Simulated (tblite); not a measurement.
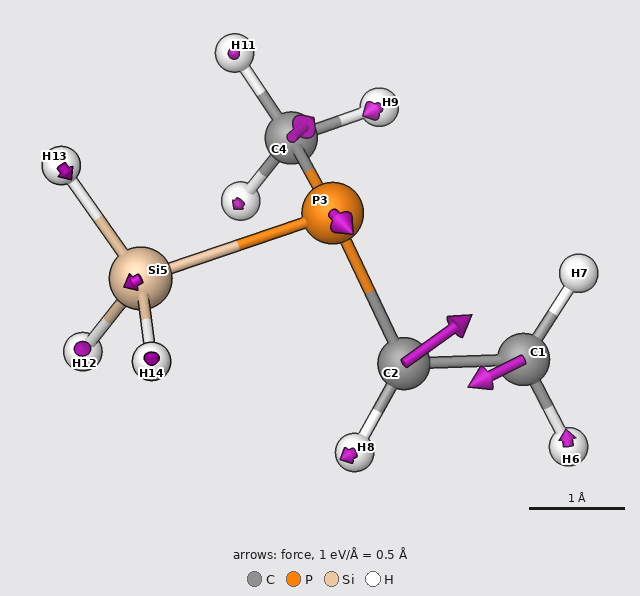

Starting geometry of C3H9PSi with the computed forces as purple arrows. A ball-and-stick model, seen from a free direction.

Computed with GFN2-xTB geometry optimisation, gas phase (tblite 0.8.0). 

**Is this structure relaxed? If not, where do the atoms go?**

It isn't relaxed: the largest force vector, on a C atom, is 1.88 eV/Å. The final displacements have little in common with the starting forces (cosine between the two patterns 0.10). An H atom moves most after the best rigid fit: 1.47 Å. By element the largest moves are H 1.47 Å, C 0.51 Å, Si 0.24 Å, P 0.22 Å. Among the contacts that change: C–P 1.856 → 1.804 Å, C–C 1.350 → 1.325 Å, H–Si 1.490 → 1.467 Å, C–P 1.829 → 1.851 Å. Bond angles that change, for instance: P–C–H 122.8° → 112.3°, C–C–P 117.9° → 127.4°, P–Si–H 108.3° → 114.2°. Among other motions, groups turn about C–P by about 60°. Over 101 geometry steps the energy falls by 5.37 kcal/mol.
